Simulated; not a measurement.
Structure: La$_{3}$Cu$_{6}$Re$_{2}$As$_{2}$Se$_{8}$O$_{10}$ (interface cell), 31 atoms in the cell; a = 5.40 Å, b = 5.32 Å, c = 18.10 Å, α = 89.53°, β = 89.78°, γ = 91.19°.

DFT with r2SCAN, PAW plane waves, Ueff = 2.56 eV on Cu d, spin-polarised, 4×4×1 k mesh, 500 eV cutoff.

What Bader charges does it give?

The Bader charges are Re from +2.56 to +2.62 e, La from +1.97 to +2.27 e, As from +0.14 to +0.58 e, Cu from +0.13 to +0.40 e, Se from −0.52 to +0.16 e and O from −1.27 to −1.00 e. Summed over the cell, La gives up most (6.2 e) and O takes most (11.3 e). The charges of the Se atoms differ by up to 0.68 e, so they sit on unlike sites. Se has the largest basins, 24.7 Å³ on average, and Re the smallest, 9.2 Å³.

The atoms aren't at rest in this cell (largest force 4.7 eV/Å), so the relaxed material can differ. Some starting moments didn't survive the run. Spin-orbit coupling is left out, which matters for Re.

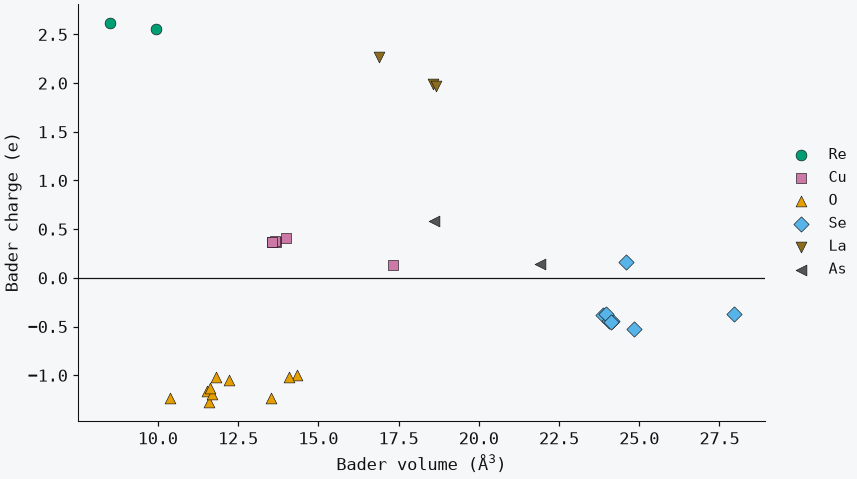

Bader charges of the atoms (positive: electrons lost), against the volumes of their basins.

Run time: the run behind this (31 atoms in its input) took 17 min of wall time on 4 threads (processor not recorded). The program was a development build.
